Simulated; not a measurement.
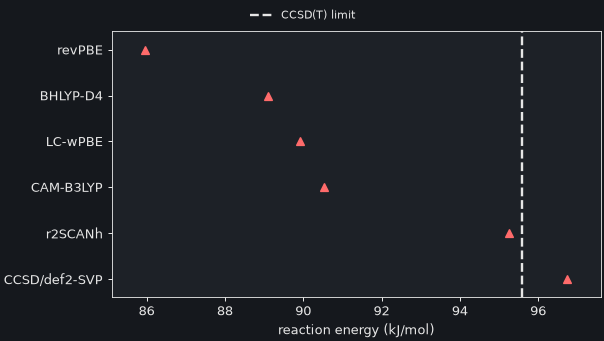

Electronic reaction energy of MgH₂O₂ ([OH][Mg][OH]) + H₂ ([H][H]) → MgH₂O ([OH][MgH]) + H₂O (O) (SMILES in brackets) at several levels (functionals in def2-TZVPP unless a basis is named), isolated molecules at PBE0-D4 triple-zeta geometries, minima by their frequencies, no zero-point or thermal terms. The line is frozen-core CCSD(T) at the basis limit (MP2 extrapolated from triple and quadruple zeta, plus CCSD(T) less MP2 in a smaller set). No dispersion term is added to revPBE, LC-wPBE, CAM-B3LYP and r2SCANh. The distance of CCSD/def2-SVP to the limit includes basis error. The limit lies 5.5 kJ/mol from CCSD(T)/def2-TZVPP, so the line itself is uncertain by a part of that.

Which level comes closest to the line (CCSD(T) limit), and which misses most?

Answer. Closest r2SCANh (95.3 kJ/mol), against 95.6 kJ/mol; farthest revPBE (86.0 kJ/mol).

What do zero-point energy and temperature add?

Answer. Zero-point change 12.4 kJ/mol; at 298.15 K and 1 bar the CCSD(T) limit plus thermal terms gives an enthalpy of reaction of 104.6 and a free energy of 101.7 kJ/mol (harmonic PBE0-D4 modes, ideal gas).

Note: outer-core shells are correlated without core-valence functions, which makes the correlated values less sure.
